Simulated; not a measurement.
## Single-point calculation, with input and output: CH2ClNOS2

System: CH2ClNOS2.
Method: B97M-V/def2-SVPD, RKS.

The geometry comes from this level: GFN2-xTB.

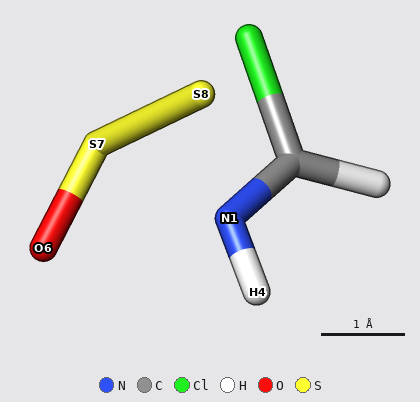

The input geometry (stick view, seen at a tilt; atoms are numbered from 1 in the order of the input). Bond lengths as drawn: C–Cl 1.69 Å, C–H 1.09 Å, C–N 1.26 Å, H–N 1.01 Å, O–S 1.44 Å and S–S 1.92 Å.

Input file
```yaml
crystal:
  periodic: [false, false, false]
  atoms:
    - {symbol: N, position_ang: [-0.319020, 0.589740, 0.150520]}
    - {symbol: C, position_ang: [0.301110, 1.167960, -0.776850]}
    - {symbol: Cl, position_ang: [1.976710, 0.984230, -0.902230]}
    - {symbol: H, position_ang: [-1.326850, 0.692530, 0.200220]}
    - {symbol: H, position_ang: [-0.135850, 1.794940, -1.555010]}
    - {symbol: O, position_ang: [-0.614250, -1.373070, 2.184960]}
    - {symbol: S, position_ang: [0.333720, -1.390830, 1.095300]}
    - {symbol: S, position_ang: [-0.215570, -2.465500, -0.396910]}
basis:
  gaussian:
    orbitals: def2-SVPD
hamiltonian:
  xc: {name: B97M-V}
```

Run on 1 thread of Intel Xeon @ 2.70GHz, 189 GiB of memory available, shared host.

Launch command:
```bash
dft run job.yaml --threads 1 --pin off --max-ram 2610MiB --events-out events.jsonl --progress --plain --runs-dir runs
```

Output
```
Functional definition: B97M-V
  name "B97M-V"
  parameter cx00 = 1.000
  parameter cx01 = 1.308
  parameter cx02 = 1.901
  parameter cx10 = 0.416
  parameter cx11 = 3.070
  parameter css00 = 1.000
  parameter css02 = -1.855
  parameter css10 = -5.668
  parameter css32 = -20.497
  parameter css42 = -20.364
  parameter cos00 = 1.000
  parameter cos01 = 1.573
  parameter cos03 = -6.298
  parameter cos10 = 2.535
  parameter cos32 = -6.427
  parameter b = 6.0
  parameter c = 0.01
  gx(w, u) = cx00 + cx01*u + cx02*u^2 + (cx10 + cx11*u)*w
  gss(w, u) = css00 + css02*u^2 + css10*w + (css32*w^3 + css42*w^4)*u^2
  gos(w, u) = cos00 + cos01*u + cos03*u^3 + cos10*w + cos32*w^3*u^2
  exchange = spin_sum(e_x_unif_s*gx(b97_w, b97_u_x))
  correlation = spin_sum(e_c_pw_mod_same_spin*gss(b97_w, b97_u_same))
      + integral(e_c_pw_mod_opposite_spin*gos(b97_w_opposite, b97_u_opposite)) + vv10(b, c)
1473 factors; their error is unknown
mean field evaluation 1: about -38765.3385 eV, gradient 6.9e1 eV
mean field evaluation 2: about -38692.8510 eV, gradient 1.8e2 eV
mean field evaluation 4: about -38773.3405 eV, gradient 2.1e1 eV
mean field evaluation 8: about -38774.7234 eV, gradient 6.5e-1 eV
mean field evaluation 16: about -38774.6697 eV, gradient 6.8e-4 eV
mean field -38774.66974089 eV, -1424.9428305625 hartree, gradient 5.3e-5 eV, S^2 0.000000; 0 other end points of the search recorded, 0 dependent functions left out
reference -38774.66982464 eV, -1424.9428336402 hartree; 36, 36 occupied and 124, 124 virtual orbitals, 1473 factors
Total energy: -38774.66982464 eV, -1424.9428336402 hartree
```

Results in brief

- outcome: converged
- total energy: −1424.942834 hartree
- basis functions: 160
- SCF solution under orbital rotations: stable
- wall time: 24 s
- peak memory: 0.31 GiB
